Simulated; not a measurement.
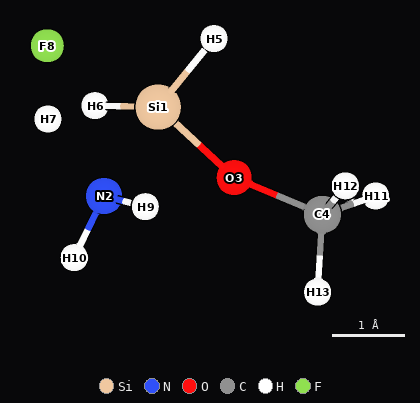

The starting structure (ball-and-stick view, seen at a tilt; atoms are numbered from 1 in the order of the input).

# Geometry relaxation, with input and output: CH8FNOSi (part 1 of 2)

CH8FNOSi, computed with UKS PBE0-D4/def2-SVP.

The input holds or restrains some coordinates. It belongs to a series of runs on one base structure; here: pulled along the bonds that form and break, towards end B. Figures and captions count atoms from 1; the log counts them from 0 in places.

### The input
```yaml
crystal:
  periodic: [false, false, false]
  atoms:
    - { symbol: Si, position_ang: [-0.1807, 0.4021, 0.9145] }
    - { symbol: "N", position_ang: [1.049, -1.2708, 0.4805] }
    - { symbol: O, position_ang: [-1.1966, 0.4241, -0.3643] }
    - { symbol: C, position_ang: [-1.0039, 0.7329, -1.7107] }
    - { symbol: H, position_ang: [0.7526, 1.5021, 0.7307] }
    - { symbol: H, position_ang: [-1.2348, 0.0487, 1.8332] }
    - { symbol: H, position_ang: [1.3679, -0.934, 1.7326] }
    - { symbol: F, position_ang: [1.0028, -0.0501, 2.4673] }
    - { symbol: H, position_ang: [1.7683, -1.1552, -0.2118] }
    - { symbol: H, position_ang: [0.5689, -2.1447, 0.3515] }
    - { symbol: H, position_ang: [-1.7124, 1.5151, -1.9995] }
    - { symbol: H, position_ang: [0.0114, 1.0864, -1.9054] }
    - { symbol: H, position_ang: [-1.1925, -0.1564, -2.3187] }
magnetization:
  spin_polarized: true
basis:
  gaussian: { orbitals: def2-SVP }
hamiltonian:
  xc: pbe0
  dispersion: d4
relax:
  f_tol: 0.15
  max_steps: 25
  restrain:
    - { distance: [0, 7], at: 1.68, k: 30.0 }
    - { distance: [6, 1], at: 1.02, k: 30.0 }
    - { distance: [0, 1], at: 3.12, k: 30.0 }
    - { distance: [6, 7], at: 2.18, k: 30.0 }
output:
  orbitals: {}
```

Command:
```bash
dft run input.yaml --threads 4 --pin off --max-ram 5120MiB --backend cpu --events-out ev --progress --plain --runs-dir out
```

### Log
```
The last accepted step is kept in [file] (removed where the run ends without a failure and the disk answers)
Engine: dft, aarch64-unknown-linux-gnu
Functional definition: PBE0
  parameter a = 0.25
  parameter kappa = 0.804
  parameter beta = 0.06672455060314922
  exchange = (1 - a)*pbe_x(kappa = kappa, mu = beta*pi^2/3) + a*exact_x
  correlation = pbe_c(beta = beta)
1214 factors; integrals over basis functions are off by at most 3.5e-4 eV
mean field evaluation 1: about -15272.6935 eV, gradient 4.4e1 eV
mean field evaluation 2: about -15266.4113 eV, gradient 5.9e1 eV
mean field evaluation 4: about -15280.1634 eV, gradient 2.6e0 eV
mean field evaluation 8: about -15280.2055 eV, gradient 1.5e-1 eV
mean field evaluation 16: about -15280.2056 eV, gradient 7.4e-5 eV
mean field -15280.20564235 eV, -561.5372000609 hartree, gradient 7.4e-5 eV, S^2 0.000000; 0 other end points of the search recorded, 0 dependent functions left out
the calculation of the forces begins
reference -15280.20566960 eV, -561.5372010623 hartree; 26, 26 occupied and 88, 88 virtual orbitals, 1214 factors
relax step   1: F+E_penalty+E_count = -15280.39812760 eV  Δ(F+E_penalty+E_count) = +0.000e0 eV  max|allowed force component| = 2.492e0 eV/Å  E_restraint = 32.26388144 eV  max|allowed force component, restraints' pulls added| = 2.814e1 eV/Å  Δτ_max = 0.0000 Å  (28 SCF iters, accepted)
  distance Si 0 - F 7 = 2.0041 Å
  distance H 6 - N 1 = 1.3352 Å
  distance Si 0 - N 1 = 2.1211 Å
  distance H 6 - F 7 = 1.2060 Å
these checks for a lower state are left out or cut short: starts, cluster_reference, orbital_swaps, neighbouring_geometries, increment
1214 factors; integrals over basis functions are off by at most 6.2e-4 eV
mean field -15279.88078234 eV, -561.5252616757 hartree, gradient 9.6e-6 eV, S^2 0.000000; 0 other end points of the search recorded, 0 dependent functions left out
[... from here on the field's lines of each further geometry are left out, up to the last ...]
relax step   2: F+E_penalty+E_count = -15280.06930080 eV  Δ(F+E_penalty+E_count) = +3.288e-1 eV  max|allowed force component| = 3.157e0 eV/Å  E_restraint = 13.78138976 eV  max|allowed force component, restraints' pulls added| = 1.780e1 eV/Å  Δτ_max = 0.1942 Å  (34 SCF iters, accepted)
relax step   3: F+E_penalty+E_count = -15280.04209387 eV  Δ(F+E_penalty+E_count) = +2.721e-2 eV  max|allowed force component| = 2.273e0 eV/Å  E_restraint = 4.01594154 eV  max|allowed force component, restraints' pulls added| = 8.522e0 eV/Å  Δτ_max = 0.1948 Å  (31 SCF iters, accepted)
relax step   4: F+E_penalty+E_count = -15280.05394345 eV  Δ(F+E_penalty+E_count) = -1.185e-2 eV  max|allowed force component| = 1.691e0 eV/Å  E_restraint = 0.20319839 eV  max|allowed force component, restraints' pulls added| = 2.747e0 eV/Å  Δτ_max = 0.1947 Å  (31 SCF iters, accepted)
relax step   5: F+E_penalty+E_count = -15280.46855595 eV  Δ(F+E_penalty+E_count) = -4.146e-1 eV  max|allowed force component| = 5.944e-1 eV/Å  E_restraint = 0.00400194 eV  max|allowed force component, restraints' pulls added| = 6.551e-1 eV/Å  Δτ_max = 0.1949 Å  (30 SCF iters, accepted)
relax step   6: F+E_penalty+E_count = -15280.76715890 eV  Δ(F+E_penalty+E_count) = -2.986e-1 eV  max|allowed force component| = 1.019e0 eV/Å  E_restraint = 0.00241854 eV  max|allowed force component, restraints' pulls added| = 8.644e-1 eV/Å  Δτ_max = 0.1949 Å  (30 SCF iters, accepted)
relax step   7: F+E_penalty+E_count = -15281.09759100 eV  Δ(F+E_penalty+E_count) = -3.304e-1 eV  max|allowed force component| = 1.125e0 eV/Å  E_restraint = 0.01339527 eV  max|allowed force component, restraints' pulls added| = 7.963e-1 eV/Å  Δτ_max = 0.1986 Å  (31 SCF iters, accepted)
relax step   8: F+E_penalty+E_count = -15281.41014203 eV  Δ(F+E_penalty+E_count) = -3.126e-1 eV  max|allowed force component| = 8.908e-1 eV/Å  E_restraint = 0.02154122 eV  max|allowed force component, restraints' pulls added| = 1.027e0 eV/Å  Δτ_max = 0.1945 Å  (34 SCF iters, accepted)
relax step   9: F+E_penalty+E_count = -15281.50333296 eV  Δ(F+E_penalty+E_count) = -9.319e-2 eV  max|allowed force component| = 7.988e-1 eV/Å  E_restraint = 0.03496107 eV  max|allowed force component, restraints' pulls added| = 3.521e-1 eV/Å  Δτ_max = 0.1930 Å  (30 SCF iters, accepted)
relax step  10: F+E_penalty+E_count = -15281.50705680 eV  Δ(F+E_penalty+E_count) = -3.724e-3 eV  max|allowed force component| = 1.275e0 eV/Å  E_restraint = 0.02540833 eV  max|allowed force component, restraints' pulls added| = 6.412e-1 eV/Å  Δτ_max = 0.1740 Å  (29 SCF iters, accepted)
relax step  11: F+E_penalty+E_count = -15281.55401407 eV  Δ(F+E_penalty+E_count) = -4.696e-2 eV  max|allowed force component| = 8.469e-1 eV/Å  E_restraint = 0.02735585 eV  max|allowed force component, restraints' pulls added| = 1.697e-1 eV/Å  Δτ_max = 0.1441 Å  (29 SCF iters, accepted)
relax step  12: F+E_penalty+E_count = -15281.58599453 eV  Δ(F+E_penalty+E_count) = -3.198e-2 eV  max|allowed force component| = 7.174e-1 eV/Å  E_restraint = 0.03341886 eV  max|allowed force component, restraints' pulls added| = 4.347e-1 eV/Å  Δτ_max = 0.1979 Å  (28 SCF iters, accepted)
relax step  13: F+E_penalty+E_count = -15281.61186304 eV  Δ(F+E_penalty+E_count) = -2.587e-2 eV  max|allowed force component| = 7.517e-1 eV/Å  E_restraint = 0.02473300 eV  max|allowed force component, restraints' pulls added| = 7.536e-1 eV/Å  Δτ_max = 0.1792 Å  (29 SCF iters, accepted)
relax step  14: F+E_penalty+E_count = -15281.67487043 eV  Δ(F+E_penalty+E_count) = -6.301e-2 eV  max|allowed force component| = 7.215e-1 eV/Å  E_restraint = 0.01424738 eV  max|allowed force component, restraints' pulls added| = 3.456e-1 eV/Å  Δτ_max = 0.2000 Å  (30 SCF iters, accepted)
relax step  15: F+E_penalty+E_count = -15281.72994700 eV  Δ(F+E_penalty+E_count) = -5.508e-2 eV  max|allowed force component| = 7.148e-1 eV/Å  E_restraint = 0.01303048 eV  max|allowed force component, restraints' pulls added| = 3.375e-1 eV/Å  Δτ_max = 0.2000 Å  (30 SCF iters, accepted)
relax step  16: F+E_penalty+E_count = -15281.76179178 eV  Δ(F+E_penalty+E_count) = -3.184e-2 eV  max|allowed force component| = 7.297e-1 eV/Å  E_restraint = 0.01035112 eV  max|allowed force component, restraints' pulls added| = 3.242e-1 eV/Å  Δτ_max = 0.1999 Å  (29 SCF iters, accepted)
relax step  17: F+E_penalty+E_count = -15281.77793789 eV  Δ(F+E_penalty+E_count) = -1.615e-2 eV  max|allowed force component| = 7.426e-1 eV/Å  E_restraint = 0.01058916 eV  max|allowed force component, restraints' pulls added| = 4.359e-1 eV/Å  Δτ_max = 0.2000 Å  (29 SCF iters, accepted)
relax step  18: F+E_penalty+E_count = -15281.77649140 eV  Δ(F+E_penalty+E_count) = +1.446e-3 eV  max|allowed force component| = 6.696e-1 eV/Å  E_restraint = 0.01193405 eV  max|allowed force component, restraints' pulls added| = 5.450e-1 eV/Å  Δτ_max = 0.1948 Å  (30 SCF iters, rejected (line search))
the calculation of the forces begins
reference -15281.59597588 eV, -561.5882938760 hartree; 26, 26 occupied and 88, 88 virtual orbitals, 1214 factors
relax step  19: F+E_penalty+E_count = -15281.79639429 eV  Δ(F+E_penalty+E_count) = -1.846e-2 eV  max|allowed force component| = 6.478e-1 eV/Å  E_restraint = 0.01346818 eV  max|allowed force component, restraints' pulls added| = 7.914e-2 eV/Å  Δτ_max = 0.0867 Å  (29 SCF iters, accepted)
  distance Si 0 - F 7 = 1.6518 Å
  distance H 6 - N 1 = 1.0174 Å
  distance Si 0 - N 1 = 3.1297 Å
  distance H 6 - F 7 = 2.1818 Å
1214 factors; integrals over basis functions are off by at most 9.7e-4 eV
mean field evaluation 160: about -15281.5959 eV, gradient 5.6e-5 eV
```

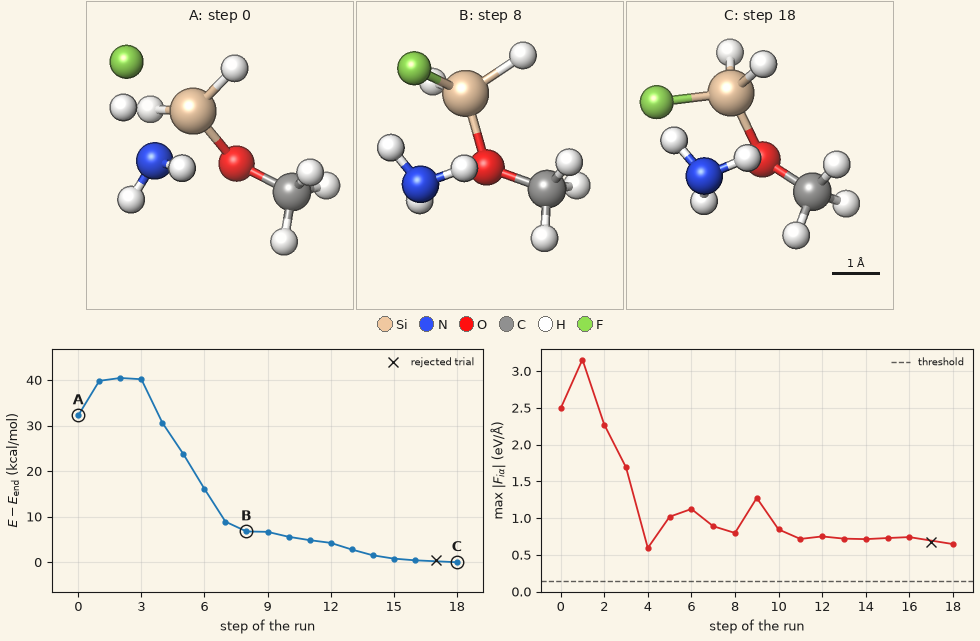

Frames of the restrained relaxation (ball-and-stick view, seen at a tilt) above the curves, on which the letters mark them (the first geometry is step 0 here and step 1 in the log).

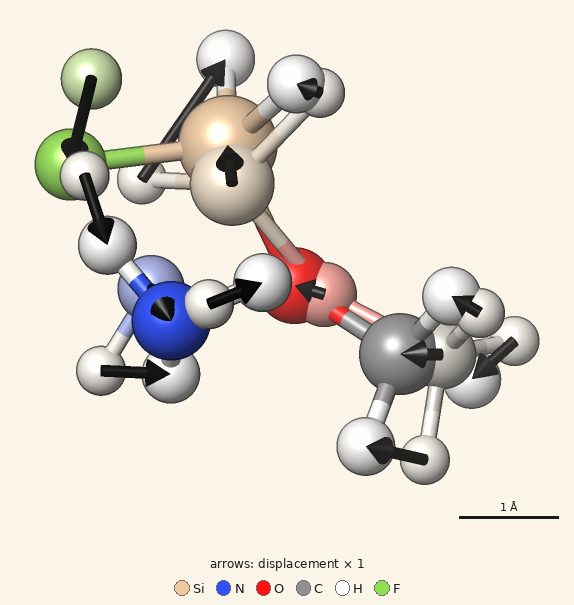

Start (faint) and end (solid) with the displacements as black arrows, at true length (ball-and-stick view, seen at a tilt). The two geometries are laid on each other by the best rigid fit. The largest move after the best rigid fit is that of H6, 1.55 Å. Largest moves by element: H 1.55 Å, F 1.25 Å, N 0.66 Å, Si 0.51 Å, C 0.45 Å, O 0.32 Å. Among the contacts that change: Si1–F8 2.004 → 1.652 Å, N2–H7 1.335 → 1.017 Å, Si1–H6 1.442 → 1.481 Å, Si1–H5 1.454 → 1.488 Å. New bonds form: N2–H7 (1.34 → 1.02 Å). Among the angles that change: H5–Si1–H6 137.3° → 112.9°, O3–Si1–H6 92.7° → 108.2°, O3–Si1–H5 106.9° → 111.7°. Over 18 geometry steps the energy falls by 32.2 kcal/mol. Largest force component: 2.5 eV/Å at the start, 0.65 eV/Å at the end. The line search rejected the trial step at point 17 (counted from 0) and went back. (Atoms are counted from 1 in the order of the input.)

```
mean field -15281.59594811 eV, -561.5882928554 hartree, gradient 1.0e-5 eV, S^2 0.000000; 1 other end points of the search recorded, 0 dependent functions left out
the calculation of the forces begins
reference -15281.59597588 eV, -561.5882938760 hartree; 26, 26 occupied and 88, 88 virtual orbitals, 1214 factors
Total energy: -15281.79642206 eV, -561.5956601372 hartree
Atom 0 at    -0.411956     0.695930     1.270994 Å, force    -0.025830    -0.513219     0.643336 eV/Å
Atom 1 at     1.535621    -1.403200     0.007848 Å, force     0.170961    -0.192858    -0.035022 eV/Å
Atom 2 at    -1.219100     0.229165    -0.078727 Å, force     0.002973     0.026933    -0.079144 eV/Å
Atom 3 at    -0.879795     0.371033    -1.430748 Å, force    -0.026438    -0.054268    -0.004608 eV/Å
Atom 4 at     0.850840     1.407859     0.936984 Å, force     0.000922     0.016747    -0.011383 eV/Å
Atom 5 at    -1.329441     1.509961     2.100963 Å, force    -0.000777     0.045302     0.015249 eV/Å
Atom 6 at     1.614769    -1.280888     1.014759 Å, force     0.037418    -0.016978    -0.084694 eV/Å
Atom 7 at    -0.068216    -0.605809     2.227982 Å, force    -0.180298     0.647766    -0.424611 eV/Å
Atom 8 at     1.735159    -0.513313    -0.438452 Å, force     0.014757     0.014774    -0.006159 eV/Å
Atom 9 at     0.563450    -1.637464    -0.170689 Å, force    -0.001839    -0.006805    -0.025402 eV/Å
Atom 10 at    -1.722131     0.829379    -1.971210 Å, force    -0.005278     0.010746    -0.007724 eV/Å
Atom 11 at     0.008400     1.009898    -1.582280 Å, force     0.017395     0.006416     0.010497 eV/Å
Atom 12 at    -0.677601    -0.612351    -1.887524 Å, force    -0.003967     0.015443     0.009665 eV/Å
Dipole moment:    -0.098587     0.501182    -0.314286 e Å
```

### Trajectory as extended XYZ (Å, eV, eV/Å), 17 of the 19 frames kept, from step=1 to step=19
```
13
Properties=species:S:1:pos:R:3:forces:R:3 step=1 energy=-15280.39813
Si   -0.1807    0.4021    0.9145    1.9907  -2.4583   0.2403
N     1.0490   -1.2708    0.4805   -0.7378   2.0803   2.4920
O    -1.1966    0.4241   -0.3643   -0.7950   0.1485  -1.1330
C    -1.0039    0.7329   -1.7107   -0.0890  -0.1243   0.7005
H     0.7526    1.5021    0.7307    0.1965   0.6827  -0.0966
H    -1.2348    0.0487    1.8332   -0.3999   0.0330   0.7500
H     1.3679   -0.9340    1.7326   -0.7417   0.1048  -1.4722
F     1.0028   -0.0501    2.4673    0.2360  -0.2301  -0.0732
H     1.7683   -1.1552   -0.2118    0.3471   0.0764  -0.4717
H     0.5689   -2.1447    0.3515   -0.2710  -0.4956  -0.1741
H    -1.7124    1.5151   -1.9995   -0.1335   0.1903  -0.2300
H     0.0114    1.0864   -1.9054    0.4149   0.1894  -0.2231
H    -1.1925   -0.1564   -2.3187   -0.0174  -0.1971  -0.3089
13
Properties=species:S:1:pos:R:3:forces:R:3 step=2 energy=-15280.06930
Si   -0.2495    0.5359    1.0078    2.5398  -2.4420   0.4774
N     1.1808   -1.4098    0.5120   -0.8671   2.6362   3.1572
O    -1.2005    0.4334   -0.3551   -0.0883   0.0230  -0.1970
C    -1.0014    0.7318   -1.7037   -0.0433   0.0216   0.4921
H     0.7587    1.5288    0.7328    0.1897   1.0634  -0.3593
H    -1.2600    0.0515    1.8631   -1.3167  -0.0152   0.9902
H     1.4027   -1.0574    1.5937   -0.4739  -0.9751  -2.7577
F     0.8968    0.0900    2.4839   -0.6963   0.2865  -1.0858
H     1.7926   -1.1697   -0.2403    0.6126  -0.0405  -0.3554
H     0.5677   -2.1806    0.3354   -0.1089  -0.6501   0.0232
H    -1.7125    1.5151   -2.0024   -0.0342   0.0746  -0.1584
H     0.0158    1.0891   -1.9072    0.2781   0.1216  -0.1250
H    -1.1911   -0.1579   -2.3201    0.0085  -0.1041  -0.1014
13
Properties=species:S:1:pos:R:3:forces:R:3 step=3 energy=-15280.04209
Si   -0.2933    0.6390    1.0881    2.2734  -2.2289  -0.0361
N     1.2770   -1.5164    0.5266   -0.8290   0.8909   0.1404
O    -1.1918    0.4333   -0.3445    0.3318   0.1087   0.5588
C    -1.0001    0.7322   -1.6968    0.0728   0.0321   0.4724
H     0.7623    1.5476    0.7259    0.1699   1.2692  -0.5257
H    -1.2857    0.0510    1.8793   -1.8205  -0.0893   1.0037
H     1.4610   -1.1986    1.4730    0.1134  -0.1340  -0.0315
F     0.7890    0.2259    2.4940   -0.8359   0.3880  -1.3234
H     1.8032   -1.1698   -0.2491    0.3978   0.0418  -0.2017
H     0.5638   -2.1924    0.3342   -0.0946  -0.3574   0.0669
H    -1.7127    1.5156   -2.0030    0.0057   0.0158  -0.0715
H     0.0183    1.0906   -1.9084    0.1898   0.0924  -0.0897
H    -1.1910   -0.1580   -2.3195    0.0254  -0.0292   0.0373
13
Properties=species:S:1:pos:R:3:forces:R:3 step=4 energy=-15280.05394
Si   -0.3242    0.7150    1.1511    0.9561  -1.6911  -0.9208
N     1.3935   -1.6708    0.5040   -0.2130  -0.0061  -0.4049
O    -1.1767    0.4384   -0.3201    0.4561   0.1344   0.7303
C    -0.9939    0.7352   -1.6773    0.1317   0.0125   0.3342
H     0.7514    1.6054    0.7008   -0.2254   0.9955  -0.4501
H    -1.3610    0.0669    1.9054   -1.3351   0.2761   0.4277
H     1.5444   -1.3205    1.4367   -0.0608   0.1197   0.0507
F     0.6815    0.3534    2.4719    0.0406  -0.0516  -0.4105
H     1.8067   -1.1720   -0.2758   -0.1521  -0.0723   0.2779
H     0.5528   -2.2053    0.3157    0.1940   0.2262   0.0935
H    -1.7097    1.5148   -1.9978    0.0500  -0.0305   0.0731
H     0.0240    1.0944   -1.9079    0.1018   0.0615   0.0033
H    -1.1889   -0.1547   -2.3068    0.0562   0.0258   0.1958
```

The PBE0-D4/def2-SVP relaxation behind this (13 atoms in its input) took 91 s on 4 threads of Arm Neoverse N1, with a peak memory of 0.36 GiB. The host was shared with other jobs. The program was a development build.
